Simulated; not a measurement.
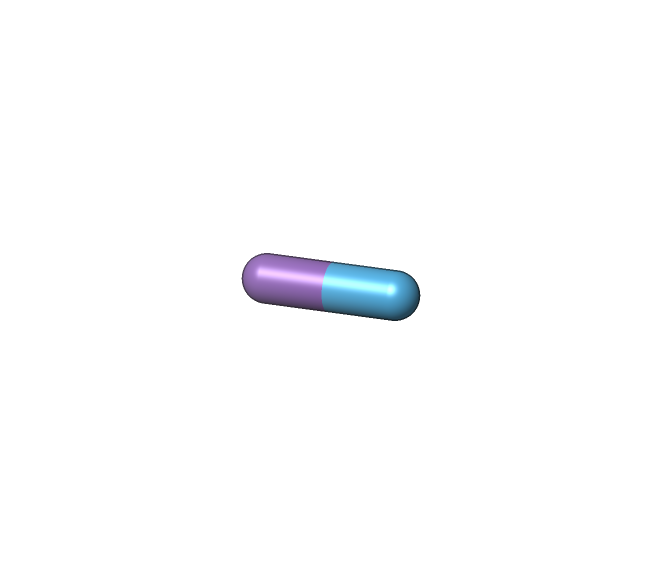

Stick drawing of a structure. Every bond is drawn as one stick, whatever its order. Colours: fluorine purple, hydrogen blue.

Computed geometry: PBE0-D4/def2-TZVP optimisation. No frequency run is at hand to confirm it as a minimum.

Description:

Formula HF. This geometry has C∞v symmetry.

Timing: the PBE0-D4/def2-TZVP relaxation behind this (2 atoms in its input) took 0.55 s on 2 threads (processor not recorded). The program was a development build.
